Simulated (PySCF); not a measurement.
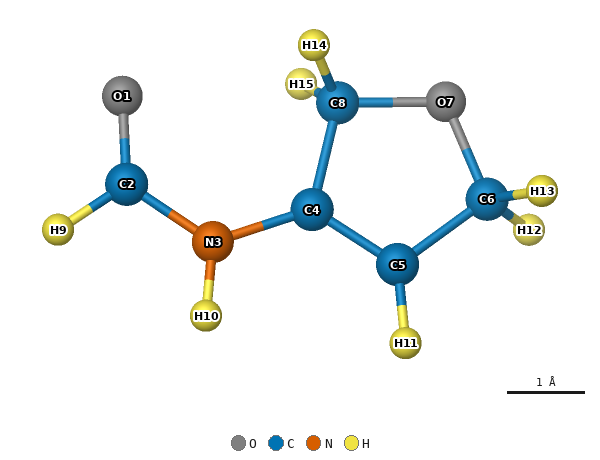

**Figure 1.** The structure (ball-and-stick view, seen at a tilt; atoms are numbered from 1 in the order of the input).

## Excited-state calculation, with input and output: C5H7NO2

C5H7NO2, SMILES O=CNC1=CCOC1, computed with TDA wB97X-D/pcSseg-0, vertical, IEF-PCM tetrahydrofuran (non-equilibrium linear response), core orbitals frozen in the response (PySCF 2.14.0).

The geometry comes from this level: GFN2-xTB. It belongs to a series of runs on one base structure; here: solvent tetrahydrofuran; wB97X-D/pcSseg-0; 25 states, TDA.

**Log**
```
coarse grid: 13008 points
cycle   1  E = -398.7506762291  dE =  1.810e+00  |g| = 9.582e-01  |ddm| = 4.061e+00
cycle   2  E = -398.6129573786  dE =  1.377e-01  |g| = 1.364e+00  |ddm| = 2.258e+00
cycle   3  E = -398.9411114763  dE = -3.282e-01  |g| = 1.071e-01  |ddm| = 1.311e+00
cycle   4  E = -398.9427759446  dE = -1.664e-03  |g| = 6.180e-02  |ddm| = 1.278e-01
cycle   5  E = -398.9434573555  dE = -6.814e-04  |g| = 6.193e-03  |ddm| = 5.619e-02
cycle   6  E = -398.9434686399  dE = -1.128e-05  |g| = 3.202e-03  |ddm| = 1.370e-02
cycle   7  E = -398.9434715895  dE = -2.950e-06  |g| = 6.277e-04  |ddm| = 5.987e-03
final grid: 127056 points
cycle   8  E = -398.8772984372  dE = -8.959e-05  |g| = 5.612e-03  |ddm| = 3.542e-02
cycle   9  E = -398.8773016277  dE = -3.190e-06  |g| = 4.885e-03  |ddm| = 9.108e-03
cycle  10  E = -398.8773058452  dE = -4.217e-06  |g| = 9.291e-04  |ddm| = 4.156e-03
cycle  11  E = -398.8773060020  dE = -1.569e-07  |g| = 4.421e-04  |ddm| = 1.568e-03
cycle  12  E = -398.8773060462  dE = -4.420e-08  |g| = 1.411e-04  |ddm| = 5.475e-04
cycle  13  E = -398.8773060504  dE = -4.171e-09  |g| = 2.462e-05  |ddm| = 1.899e-04
cycle  14  E = -398.8773060507  dE = -3.353e-10  |g| = 1.256e-05  |ddm| = 9.076e-05
```

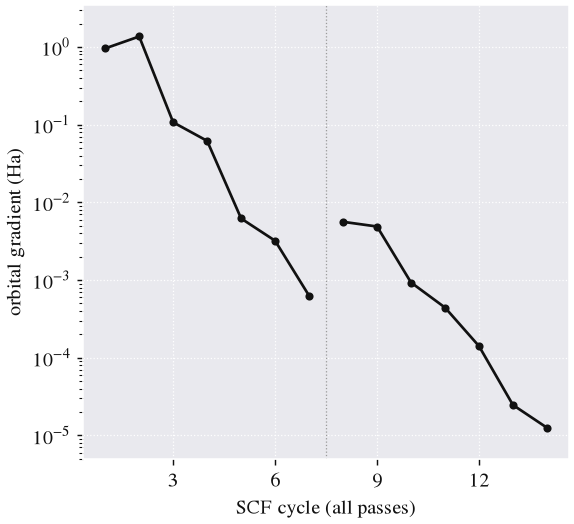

**Figure 2.** Convergence of the self-consistent field: orbital gradient against the SCF cycle. The dotted line marks the change from a coarse to the final integration grid. The first 7 cycles use a coarse grid, the final grid takes over at cycle 8, and the field converges after 14 cycles in all.

```
converged SCF energy = -398.8773060507

Static polarisability (au): isotropic 71.730, principal 41.275 62.963 110.952

Singlet excitations
state   eV       nm        f      main configurations
  1   5.6654    218.8   0.00254   H-2->L 0.86, H-2->L+1 0.13
  2   6.0113    206.3   0.44887   H->L 0.89
  3   6.8548    180.9   0.29822   H-1->L 0.80
  4   7.8414    158.1   0.17744   H->L+1 0.83
  5   8.0678    153.7   0.01010   H->L+2 0.57, H->L+3 0.29
  6   8.1825    151.5   0.01037   H->L+3 0.47, H->L+2 0.23, H-3->L 0.10
  7   8.2411    150.4   0.00157   H-3->L 0.76, H-3->L+1 0.10
  8   8.9029    139.3   0.00235   H-2->L+1 0.84, H-2->L 0.13
  9   8.9824    138.0   0.01034   H-1->L+1 0.85
 10   9.0744    136.6   0.08384   H->L+4 0.70, H->L+3 0.12
 11   9.2359    134.2   0.00212   H-1->L+3 0.64, H-1->L+4 0.10
 12   9.3583    132.5   0.02863   H-4->L 0.68, H-2->L+2 0.10
 13   9.4294    131.5   0.00010   H->L+5 0.76
 14   9.4962    130.6   0.00453   H-5->L 0.79
 15   9.8816    125.5   0.01607   H->L+6 0.47, H-1->L+2 0.18, H-1->L+4 0.09
 16  10.0405    123.5   0.00063   H-1->L+2 0.34, H->L+8 0.16, H->L+6 0.11
 17  10.0567    123.3   0.08199   H-2->L+2 0.74
 18  10.2237    121.3   0.00733   H-8->L 0.69, H-3->L+1 0.08
 19  10.2379    121.1   0.02065   H-1->L+4 0.41, H->L+8 0.24, H-1->L+3 0.11
 20  10.3783    119.5   0.16246   H->L+7 0.90
 21  10.5101    118.0   0.00079   H->L+8 0.36, H->L+6 0.15, H-1->L+6 0.14
 22  10.5657    117.3   0.00111   H-3->L+1 0.68, H-3->L 0.10
 23  10.6206    116.7   0.01673   H-7->L 0.55, H-1->L+5 0.11
 24  10.6903    116.0   0.00286   H-1->L+5 0.65, H-7->L 0.10
 25  10.7341    115.5   0.07726   H->L+9 0.84

Triplet excitations (Tamm-Dancoff, eV): 4.0074 5.1449 5.6697 6.4632 7.6791
```

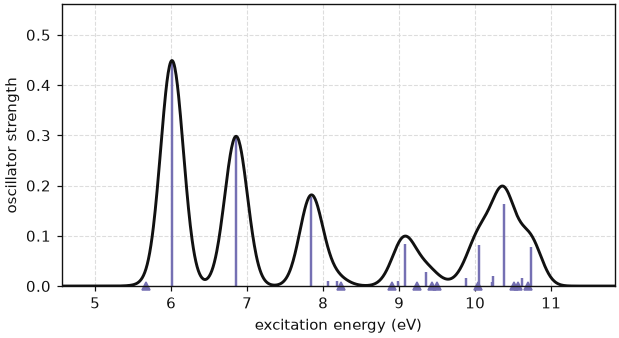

**Figure 3.** Computed excitations as sticks (degenerate states added up, dark ones marked on the axis), with a Gaussian envelope of 0.35 eV full width at half maximum, scaled to the tallest. Of the 25 states the lowest lies at 5.67 eV (f = 0.003); the strongest line is at 6.01 eV, or 206 nm (f = 0.449).

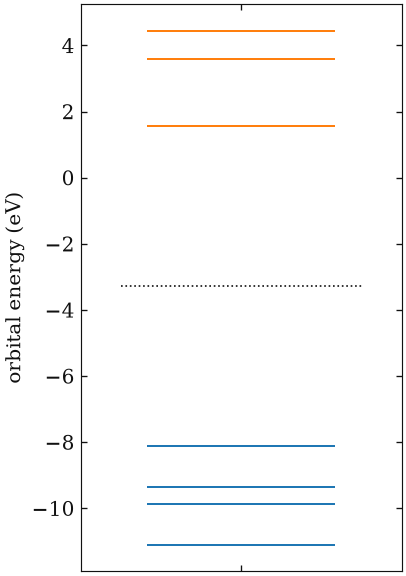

**Figure 4.** Orbital energies near the frontier; the dotted line parts filled from empty levels, and levels within 0.02 eV of each other stand side by side. Highest filled −8.11 eV, lowest empty 1.56 eV, 9.67 eV apart.

This output came from the following input.

**Input**
```
{"job": {"kind": "uv", "xc": "wB97X-D", "basis": "pcSseg-0", "solvent": "tetrahydrofuran", "nstates": 25, "ntriplets": 5, "tda": true}, "charge": 0, "multiplicity": 1}
O      2.232510     1.764399     0.200189
C      2.423717     0.681082    -0.282974
N      1.496768    -0.294967    -0.466993
C      0.152921    -0.220881    -0.126960
C     -0.771386    -1.161936    -0.296776
C     -2.084149    -0.658178     0.210765
O     -1.832304     0.656345     0.685815
C     -0.466069     0.991222     0.508140
H      3.416020     0.351217    -0.644690
H      1.788353    -1.166440    -0.886904
H     -0.653425    -2.140614    -0.720803
H     -2.476050    -1.275411     1.032557
H     -2.848328    -0.621089    -0.579469
H     -0.376156     1.878628    -0.130581
H     -0.006838     1.224612     1.476773
```

The first line tells a small driver script what to run in PySCF; the rest is the geometry in Å.

Run as:
```bash
OMP_NUM_THREADS=1 python <driver script> task.json out
```

**Summary**

- outcome: converged
- total energy: −398.877306 hartree
- HOMO: −8.11 eV
- LUMO: 1.56 eV
- dipole moment: 6.39 D
- mean polarisability: 71.73 a.u.
- lowest singlet excitation: 5.67 eV
- hardware: 1 CPU thread, shared host
- wall time: 22 s
- peak memory: 0.59 GiB

Settings noted for this run: solvent tetrahydrofuran; wB97X-D/pcSseg-0; 25 states, TDA.

Hardware: one thread of Intel Xeon Platinum 8175M. The machine was shared with other jobs.
